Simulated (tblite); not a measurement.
# Geometry relaxation, with input and output: C5H6F4O (charge +1) (part 1 of 2)

System: C5H6F4O, charge +1, multiplicity 2, SMILES CO[CH+][C](CF)C(F)(F)F.
Method: GFN2-xTB geometry optimisation, gas phase (tblite 0.8.0).

It belongs to a series of runs on one base structure; here: electron removed.

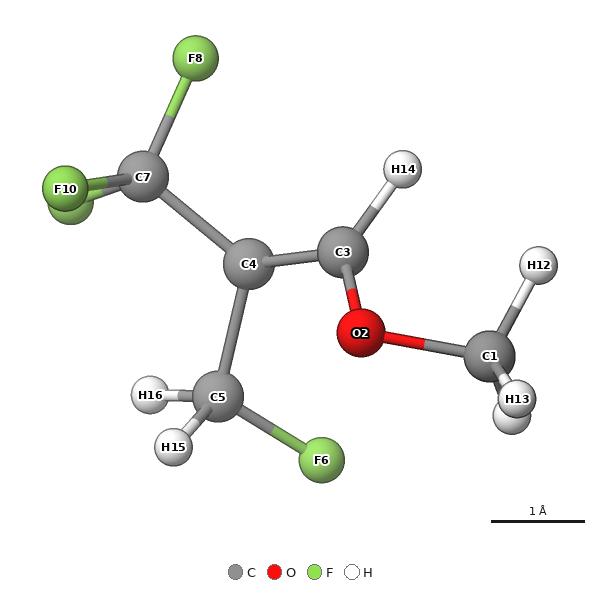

*The starting structure (ball-and-stick view, seen at a tilt; atoms are numbered from 1 in the order of the input).*

Bond lengths as drawn: C–C 1.47 to 1.51 Å, C–F 1.37 to 1.40 Å, C–H 1.10 to 1.13 Å and C–O 1.34 to 1.41 Å.

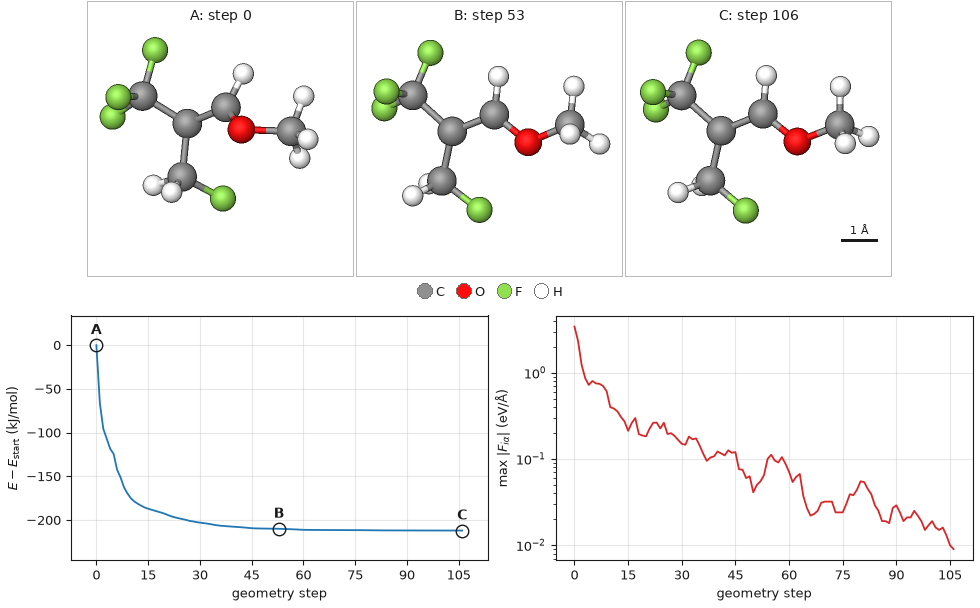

*Frames of the relaxation (ball-and-stick view, seen at a tilt) above the curves, on which the letters mark them (steps are counted from 0).*

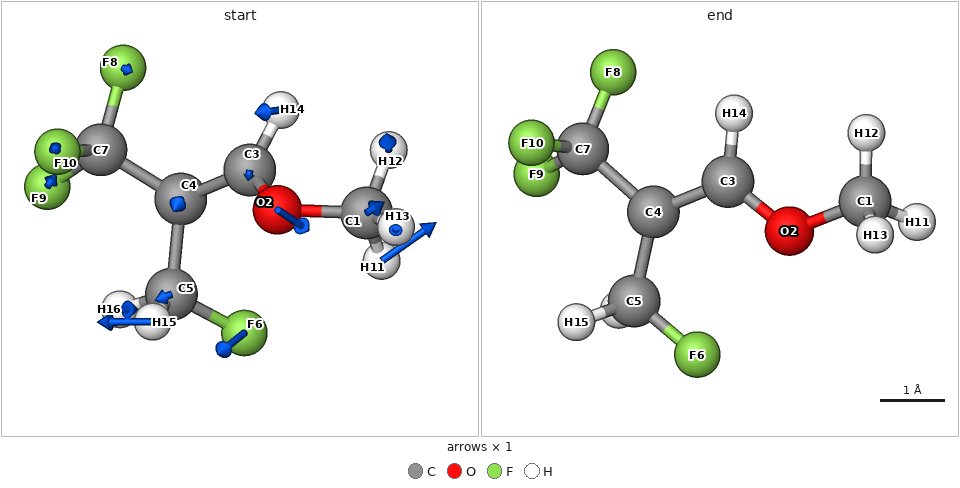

*Before (left) and after (right) the relaxation, at one scale (ball-and-stick view, seen at a tilt). The blue arrows give the displacements, at true length.*

The energy falls by 211.9 kJ/mol in 106 geometry steps. The largest force component goes from 3.4 to 0.009 eV/Å. The largest move after the best rigid fit is that of H11, 1.07 Å. By element the largest moves are H 1.07 Å, F 1.05 Å, O 1.00 Å, C 0.39 Å. Among the contacts that change: C3–C4 1.469 → 1.388 Å, C7–F8 1.399 → 1.327 Å, C7–F9 1.394 → 1.328 Å, O2–C3 1.340 → 1.286 Å. Among the angles that change: C1–O2–C3 107.7° → 122.5°, C3–C4–C5 114.1° → 126.0°, H11–C1–H13 113.2° → 105.6°. (Atoms are counted from 1 in the order of the input.)

These pictures come from the run below.

Input file
```
{"job": {"kind": "relax", "xc": "GFN2-xTB", "basis": "xTB"}, "charge": 1, "multiplicity": 2}
C      2.613900    -0.065200     0.147900
O      1.380600     0.265100     0.749000
C      0.518700     0.568700    -0.231400
C     -0.855900     0.063200    -0.349000
C     -1.053400    -1.324400     0.220500
F     -0.258200    -2.271400    -0.432900
C     -1.948800     1.033100    -0.098200
F     -1.778500     2.037900    -1.057200
F     -3.138700     0.343400    -0.326000
F     -2.040200     1.521500     1.180200
H      2.461700    -1.068000    -0.318900
H      2.776200     0.659300    -0.698500
H      3.458200    -0.039800     0.862200
H      0.857500     1.263600    -1.019200
H     -0.895300    -1.350100     1.323100
H     -2.105400    -1.628100     0.037100
```

The first line tells a small driver script what to run in tblite; the rest is the geometry in Å.

Run as:
```bash
OMP_NUM_THREADS=1 python <driver script> task.json out
```

What the program printed
```
step      E/eV     max force
  0    -983.50726    4.760
  1    -984.19255    2.403
  2    -984.49801    1.562
  3    -984.61574    0.967
  4    -984.73465    0.907
  5    -984.79640    1.051
  6    -984.98263    0.878
  7    -985.07316    0.787
  8    -985.19094    0.818
  9    -985.26400    0.713
 10    -985.32210    0.505
 11    -985.35982    0.440
 12    -985.38619    0.391
 13    -985.40975    0.395
 14    -985.43042    0.304
 15    -985.44546    0.286
 16    -985.45767    0.347
 17    -985.46969    0.352
 18    -985.48197    0.241
 19    -985.49332    0.266
 20    -985.50785    0.277
 21    -985.52467    0.354
 22    -985.53881    0.302
 23    -985.54980    0.290
 24    -985.55952    0.305
 25    -985.56849    0.372
 26    -985.57774    0.260
 27    -985.58970    0.211
 28    -985.59540    0.222
 29    -985.60392    0.221
 30    -985.60982    0.195
 31    -985.61518    0.194
 32    -985.62056    0.211
 33    -985.62763    0.200
 34    -985.63526    0.234
 35    -985.64172    0.164
 36    -985.64645    0.151
 37    -985.65003    0.132
 38    -985.65316    0.138
 39    -985.65616    0.124
 40    -985.65915    0.146
 41    -985.66201    0.129
 42    -985.66484    0.114
 43    -985.66815    0.133
 44    -985.67215    0.146
 45    -985.67564    0.153
 46    -985.67792    0.092
 47    -985.67912    0.076
 48    -985.67985    0.069
 49    -985.68044    0.065
 50    -985.68104    0.059
 51    -985.68169    0.064
 52    -985.68223    0.073
 53    -985.68307    0.070
 54    -985.68428    0.103
 55    -985.68587    0.125
 56    -985.68751    0.126
 57    -985.68913    0.106
 58    -985.69098    0.105
 59    -985.69311    0.089
 60    -985.69490    0.101
 61    -985.69584    0.074
 62    -985.69615    0.076
 63    -985.69660    0.071
 64    -985.69689    0.043
 65    -985.69725    0.028
 66    -985.69740    0.026
 67    -985.69759    0.029
 68    -985.69772    0.028
 69    -985.69785    0.033
 70    -985.69801    0.034
 71    -985.69823    0.035
 72    -985.69848    0.042
 73    -985.69871    0.036
 74    -985.69887    0.032
 75    -985.69900    0.028
 76    -985.69916    0.033
 77    -985.69940    0.045
 78    -985.69974    0.047
 79    -985.70020    0.057
 80    -985.70072    0.061
 81    -985.70120    0.056
 82    -985.70161    0.049
 83    -985.70191    0.043
 84    -985.70210    0.031
 85    -985.70219    0.027
 86    -985.70226    0.022
 87    -985.70234    0.020
 88    -985.70244    0.019
 89    -985.70254    0.028
 90    -985.70261    0.030
 91    -985.70267    0.025
 92    -985.70276    0.022
 93    -985.70288    0.023
 94    -985.70301    0.022
 95    -985.70312    0.026
 96    -985.70321    0.025
 97    -985.70331    0.024
 98    -985.70341    0.017
 99    -985.70348    0.019
100    -985.70353    0.022
101    -985.70359    0.019
102    -985.70368    0.019
103    -985.70379    0.020
104    -985.70386    0.016
105    -985.70389    0.010
106    -985.70391    0.009
```

Trajectory as extended XYZ (Å, eV, eV/Å), 30 of the 107 frames kept, from step=0 to step=106
```
16
Properties=species:S:1:pos:R:3:forces:R:3 step=0 energy=-983.50726
C     2.6139   -0.0652    0.1479    0.7840   0.4480  -0.5210
O     1.3806    0.2651    0.7490   -1.9020  -0.8130  -2.8220
C     0.5187    0.5687   -0.2314   -1.0390   0.0560   1.0900
C    -0.8559    0.0632   -0.3490    3.4310  -0.3410   3.2810
C    -1.0534   -1.3244    0.2205   -0.4200  -0.4100  -1.4580
F    -0.2582   -2.2714   -0.4329   -0.5040   1.2340   1.1210
C    -1.9488    1.0331   -0.0982   -2.1020   0.5450  -1.4330
F    -1.7785    2.0379   -1.0572   -0.7730  -1.0870   1.8990
F    -3.1387    0.3434   -0.3260    1.2710   1.5370   0.2410
F    -2.0402    1.5215    1.1802    0.4660  -0.5010  -2.0330
H     2.4617   -1.0680   -0.3189    0.5070   0.4140   0.3940
H     2.7762    0.6593   -0.6985    0.4670  -0.6120   0.5490
H     3.4582   -0.0398    0.8622   -0.5790  -0.0070  -0.2410
H     0.8575    1.2636   -1.0192   -0.0710  -0.1790   0.1540
H    -0.8953   -1.3501    1.3231    0.2390  -0.0860  -0.3120
H    -2.1054   -1.6281    0.0371    0.2260  -0.1970   0.0930
16
Properties=species:S:1:pos:R:3:forces:R:3 step=4 energy=-984.73465
C     2.6351   -0.0484    0.1178    0.3110  -0.0730  -0.2770
O     1.3494    0.1442    0.6167   -0.1070  -0.3720  -0.1960
C     0.4818    0.6086   -0.2055   -0.0270  -0.3440   0.1980
C    -0.8038    0.0808   -0.1477    0.0130  -0.0280  -0.4120
C    -1.0782   -1.3264    0.2082   -0.0320  -0.0670   0.1630
F    -0.2505   -2.2201   -0.3767    0.2050   0.2500   0.0830
C    -1.9717    1.0065   -0.1543   -0.7220   0.5490  -0.0100
F    -1.8384    2.0238   -0.9879    0.0100  -0.0160  -0.2430
F    -3.1345    0.4095   -0.3498   -0.0130  -0.0380  -0.2610
F    -2.0102    1.5159    1.0819   -0.1230   0.2960   0.4590
H     2.5286   -1.0550   -0.2957    0.6660  -0.3410  -0.1780
H     2.8390    0.6457   -0.6946    0.3490   0.1040  -0.1440
H     3.4162   -0.0344    0.8688   -0.0840   0.0880   0.3110
H     0.8273    1.2681   -1.0103   -0.3510   0.2860   0.0920
H    -0.8847   -1.3686    1.2900   -0.0540  -0.3050   0.5200
H    -2.1131   -1.6413    0.0278   -0.0400   0.0110  -0.1040
16
Properties=species:S:1:pos:R:3:forces:R:3 step=7 energy=-985.07316
C     2.6935   -0.0666    0.0593    0.1330  -0.2920   0.0680
O     1.3604   -0.0392    0.4875    0.0300   0.5040  -0.5850
C     0.4589    0.5885   -0.1808   -0.2480  -0.4020  -0.4620
C    -0.8534    0.1066   -0.0762    0.2500  -0.1780  -0.4890
C    -1.1030   -1.3208    0.2696    0.1320   0.0200  -0.1170
F    -0.1895   -2.1479   -0.3262   -0.2220   0.3040   0.0920
C    -2.0337    1.0452   -0.1597    0.0240   0.2540   0.1620
F    -1.8871    2.0496   -1.0134    0.1270  -0.1910   0.0570
F    -3.1835    0.4360   -0.4290    0.3880   0.2660   0.4020
F    -2.0238    1.5772    1.0914   -0.7440   0.0660  -0.2470
H     2.7286   -1.1070   -0.3133    0.6280   0.1090  -0.1780
H     2.9622    0.6636   -0.7280   -0.2090  -0.3200   0.3920
H     3.3604   -0.0098    0.9325   -0.1350   0.0770  -0.1840
H     0.7258    1.3284   -0.9728   -0.1880  -0.1310   0.7360
H    -0.8956   -1.4452    1.3498   -0.3720  -0.0860   0.1820
H    -2.1277   -1.6496   -0.0019    0.4050   0.0010   0.1710
16
Properties=species:S:1:pos:R:3:forces:R:3 step=11 energy=-985.35982
C     2.7472   -0.1180    0.0167   -0.1390   0.0460  -0.0500
O     1.3783   -0.1580    0.2966   -0.0700  -0.3660  -0.0320
C     0.4292    0.5224   -0.2372    0.1980   0.1360  -0.0450
C    -0.8863    0.1064   -0.0561    0.1150   0.0980   0.2050
C    -1.1079   -1.3046    0.3199   -0.0040  -0.0840  -0.0650
F    -0.1560   -2.0678   -0.2749    0.0170  -0.3320   0.0170
C    -2.0523    1.0888   -0.1430   -0.0150  -0.0780   0.0400
F    -1.8919    2.0577   -1.0318    0.3850  -0.0460   0.0060
F    -3.1919    0.4855   -0.4291   -0.0990  -0.2310   0.0900
F    -2.1609    1.6498    1.0661   -0.1200   0.1240   0.0790
H     3.0041   -1.1280   -0.3516    0.0260   0.1320   0.0750
H     3.0411    0.6358   -0.7075   -0.0360   0.1800  -0.1530
H     3.2907    0.0201    0.9593   -0.0370  -0.0430   0.0190
H     0.6197    1.3939   -0.8491    0.2030   0.3680  -0.1310
H    -0.9798   -1.5083    1.4084   -0.2530   0.2260  -0.0900
H    -2.0908   -1.6667    0.0017   -0.1700  -0.1300   0.0360
16
Properties=species:S:1:pos:R:3:forces:R:3 step=15 energy=-985.44546
C     2.7393   -0.1158    0.0011    0.1390   0.1000  -0.1150
O     1.3700   -0.2165    0.2292    0.1250   0.0300  -0.1590
C     0.4479    0.5325   -0.2610   -0.1980   0.0790   0.1360
C    -0.8657    0.1130   -0.0301   -0.1090  -0.1110  -0.1190
C    -1.1082   -1.3126    0.3038   -0.1060   0.0260   0.0300
F    -0.1658   -2.1154   -0.2537   -0.1440  -0.0150   0.1790
C    -2.0479    1.0830   -0.1186    0.0630  -0.0200   0.0900
F    -1.8149    2.0310   -1.0237   -0.0560  -0.1820   0.0370
F    -3.1854    0.4595   -0.4017    0.2120   0.0210  -0.1630
F    -2.2241    1.6839    1.0608    0.1230   0.0240   0.0400
H     3.0643   -1.1029   -0.3493    0.0210  -0.1090  -0.0900
H     3.0276    0.6544   -0.7150   -0.0680   0.1050   0.0070
H     3.2632    0.0201    0.9565   -0.1070   0.0900   0.0480
H     0.6482    1.4555   -0.8237    0.0840  -0.1850   0.2010
H    -1.0546   -1.4705    1.4025    0.0100   0.0390   0.0300
H    -2.1015   -1.6903    0.0116    0.0110   0.1070  -0.1520
16
Properties=species:S:1:pos:R:3:forces:R:3 step=18 energy=-985.48197
C     2.7578   -0.1130   -0.0256   -0.1350  -0.0110  -0.0170
O     1.3782   -0.2514    0.1562    0.0580  -0.0390   0.0540
C     0.4402    0.5339   -0.2470    0.1500  -0.1680  -0.0640
C    -0.8704    0.1058   -0.0240    0.0710  -0.0250   0.1420
C    -1.1254   -1.3140    0.3090   -0.0600   0.0030   0.1010
F    -0.1829   -2.1325   -0.2129   -0.0270  -0.0740   0.0950
C    -2.0449    1.0826   -0.0971    0.1940  -0.0970  -0.1050
F    -1.7916    2.0017   -1.0211   -0.0290   0.1530  -0.0690
F    -3.1636    0.4517   -0.4202   -0.0580   0.0100   0.0330
F    -2.2365    1.7081    1.0651    0.0870  -0.1350  -0.0720
H     3.1163   -1.1020   -0.3597   -0.0240   0.1760  -0.0530
H     3.0288    0.6812   -0.7229    0.0430   0.0210   0.0350
H     3.2265    0.0351    0.9631   -0.0870   0.0760  -0.1520
H     0.6592    1.4661   -0.7774   -0.0420  -0.0030   0.1790
H    -1.0898   -1.4573    1.4123   -0.0610   0.0260   0.0010
H    -2.1095   -1.6871   -0.0093   -0.0800   0.0870  -0.1060
16
Properties=species:S:1:pos:R:3:forces:R:3 step=22 energy=-985.53881
C     2.7675   -0.1022   -0.0937    0.0740   0.1020   0.0360
O     1.4047   -0.3560   -0.0132   -0.0650  -0.1080   0.0730
C     0.4612    0.4867   -0.2376   -0.0540   0.0480   0.0450
C    -0.8439    0.0811    0.0268   -0.0170  -0.0230  -0.2480
C    -1.1772   -1.3229    0.3391    0.0760  -0.0390  -0.0310
F    -0.2357   -2.1960   -0.0826   -0.0140  -0.0300   0.0580
C    -1.9993    1.0675   -0.0886   -0.1640   0.1160  -0.1670
F    -1.7316    1.9720   -1.0270    0.0800   0.0760  -0.0110
F    -3.1171    0.4387   -0.4394   -0.0070  -0.0200   0.0270
F    -2.2463    1.7196    1.0445    0.1840  -0.1180   0.0410
H     3.2437   -1.0390   -0.4038    0.0250   0.0620  -0.0880
H     3.0390    0.7447   -0.7265   -0.0520   0.0150  -0.0730
H     3.1155    0.0930    0.9303    0.1630   0.0080   0.0600
H     0.6729    1.4954   -0.6035   -0.0210  -0.0420   0.0660
H    -1.2144   -1.4211    1.4433   -0.2630  -0.1260   0.0770
H    -2.1465   -1.6526   -0.0796    0.0550   0.0800   0.1370
16
Properties=species:S:1:pos:R:3:forces:R:3 step=26 energy=-985.57774
C     2.7703   -0.0784   -0.1083    0.0220  -0.0190   0.0210
O     1.4144   -0.3872   -0.0316    0.0690   0.0590  -0.0180
C     0.4693    0.4612   -0.2226   -0.0240   0.0190   0.0000
C    -0.8384    0.0577   -0.0077   -0.0850  -0.0520   0.0660
C    -1.1918   -1.3291    0.3542   -0.0690   0.0470   0.0300
F    -0.2666   -2.2368   -0.0190    0.0060   0.0150   0.0830
C    -1.9836    1.0662   -0.1200    0.1660  -0.1830   0.0810
F    -1.7057    1.9857   -1.0380   -0.0910  -0.0450   0.0750
F    -3.1037    0.4330   -0.4459   -0.0950   0.1890  -0.1060
F    -2.1895    1.6815    1.0450    0.0650   0.0160  -0.0550
H     3.2654   -0.9928   -0.4437    0.1290  -0.0130  -0.0270
H     3.0210    0.7776   -0.7392   -0.1410   0.0360  -0.0190
H     3.1113    0.1225    0.9159    0.1950  -0.0130   0.0560
H     0.6819    1.4864   -0.5200    0.0440   0.0850  -0.0640
H    -1.3036   -1.4246    1.4617   -0.1260   0.0130  -0.1650
H    -2.1583   -1.6140   -0.0922   -0.0650  -0.1520   0.0430
16
Properties=species:S:1:pos:R:3:forces:R:3 step=29 energy=-985.60392
C     2.7795   -0.0620   -0.1182    0.0670   0.0000  -0.0320
O     1.4280   -0.4020   -0.0599    0.0410   0.0620   0.1130
C     0.4756    0.4503   -0.2126    0.0920  -0.0530  -0.0250
C    -0.8334    0.0334   -0.0182    0.0780   0.0030   0.0330
C    -1.2146   -1.3355    0.3595   -0.0850  -0.1030  -0.0580
F    -0.2933   -2.2684    0.0476    0.0010   0.0410   0.0730
C    -1.9595    1.0449   -0.1287   -0.1460   0.1660   0.0010
F    -1.6859    1.9791   -1.0310    0.0610  -0.0070  -0.0640
F    -3.1025    0.4560   -0.4637    0.0100   0.0480  -0.0010
F    -2.1445    1.6609    1.0394   -0.0130   0.0060   0.1190
H     3.3075   -0.9541   -0.4744    0.0250   0.0730   0.0160
H     2.9803    0.8090   -0.7501   -0.0060   0.0050   0.0750
H     3.1351    0.1396    0.9085    0.0250  -0.0320  -0.1500
H     0.7000    1.4925   -0.4660   -0.0920  -0.1200  -0.0300
H    -1.4011   -1.4174    1.4512   -0.0070   0.0650   0.0700
H    -2.1789   -1.6172   -0.0950   -0.0510  -0.1530  -0.1400
16
Properties=species:S:1:pos:R:3:forces:R:3 step=33 energy=-985.62763
C     2.7983   -0.0441   -0.1342   -0.0970   0.0660  -0.0090
O     1.4541   -0.4084   -0.0452   -0.0450  -0.1550   0.0630
C     0.4857    0.4218   -0.2030   -0.1630  -0.0660   0.0960
C    -0.8323    0.0109   -0.0242   -0.1430  -0.0230   0.0030
C    -1.2559   -1.3523    0.3573    0.0290   0.0740   0.0320
F    -0.3142   -2.2860    0.1235   -0.0080  -0.0200   0.0330
C    -1.9513    1.0524   -0.1332    0.1690  -0.1040   0.0200
F    -1.6598    1.9794   -1.0371    0.0690   0.0560   0.1110
F    -3.1039    0.4937   -0.4785    0.0210   0.0020   0.1000
F    -2.1064    1.6433    1.0564   -0.0650   0.0530  -0.1270
H     3.3517   -0.9101   -0.5052   -0.0190  -0.0280  -0.0990
H     2.9478    0.8444   -0.7468    0.0970   0.0980  -0.0620
H     3.1757    0.1489    0.8773    0.0740   0.0260   0.1130
H     0.6905    1.4700   -0.4346   -0.0290  -0.0300  -0.1110
H    -1.4858   -1.3962    1.4495   -0.0240   0.0620  -0.0960
H    -2.2017   -1.6588   -0.1333    0.1320  -0.0090  -0.0670
16
Properties=species:S:1:pos:R:3:forces:R:3 step=37 energy=-985.65003
C     2.7973   -0.0125   -0.1401    0.0530  -0.0520   0.0180
O     1.4653   -0.4192    0.0053    0.0390   0.0840  -0.0190
C     0.4785    0.3883   -0.1777    0.0950   0.0130  -0.0660
C    -0.8418   -0.0166   -0.0338    0.0780  -0.0320   0.0440
C    -1.2861   -1.3669    0.3484    0.0460  -0.0760   0.0410
F    -0.3375   -2.3116    0.1955    0.0130   0.0590   0.0550
C    -1.9262    1.0481   -0.1344   -0.0810   0.0300   0.0380
F    -1.6107    1.9870   -1.0185    0.0150  -0.0320   0.0330
F    -3.0976    0.5235   -0.4672    0.0070  -0.0190  -0.0680
F    -2.0761    1.6344    1.0568    0.0240   0.0840   0.0450
H     3.3550   -0.8639   -0.5504   -0.0890   0.0400  -0.0820
H     2.9205    0.8907   -0.7488   -0.0640  -0.0860   0.0770
H     3.2353    0.1563    0.8562   -0.0670   0.0300   0.0100
H     0.6827    1.4298   -0.4460   -0.0530  -0.0530  -0.0530
H    -1.5690   -1.3553    1.4266   -0.0690  -0.0540  -0.0270
H    -2.1972   -1.7032   -0.1832    0.0530   0.0650  -0.0460
16
Properties=species:S:1:pos:R:3:forces:R:3 step=40 energy=-985.65915
C     2.8020   -0.0019   -0.1451    0.0130   0.0050  -0.0150
O     1.4785   -0.4264    0.0076   -0.0040  -0.0380   0.0120
C     0.4854    0.3686   -0.1737   -0.0510   0.0330  -0.0350
C    -0.8351   -0.0371   -0.0272   -0.0330   0.1220   0.0730
C    -1.2986   -1.3806    0.3537    0.0010   0.1080  -0.0170
F    -0.3502   -2.3257    0.2523    0.0590  -0.0390   0.0570
C    -1.9131    1.0424   -0.1264    0.0070   0.0660   0.0100
F    -1.5792    1.9821   -1.0027    0.0300  -0.0310  -0.0820
F    -3.0871    0.5336   -0.4733    0.0350  -0.0180  -0.0050
F    -2.0600    1.6443    1.0575    0.0010  -0.0650   0.0660
H     3.3565   -0.8335   -0.5928    0.0030  -0.0090   0.0060
H     2.8982    0.9095   -0.7406   -0.0290   0.0230   0.0110
H     3.2426    0.1714    0.8487   -0.0130  -0.0620  -0.0070
H     0.6754    1.4104   -0.4427   -0.0070   0.0170  -0.0690
H    -1.6349   -1.3414    1.4139   -0.0660  -0.1170   0.0150
H    -2.1880   -1.7068   -0.2204    0.0520   0.0040  -0.0200
```

Cost: the GFN2-xTB geometry optimisation behind this (16 atoms in its input) took 0.72 s (wall time) on one thread of Arm Neoverse V1, with a peak memory of 0.18 GiB. The host was shared with other jobs, which can slow a run.
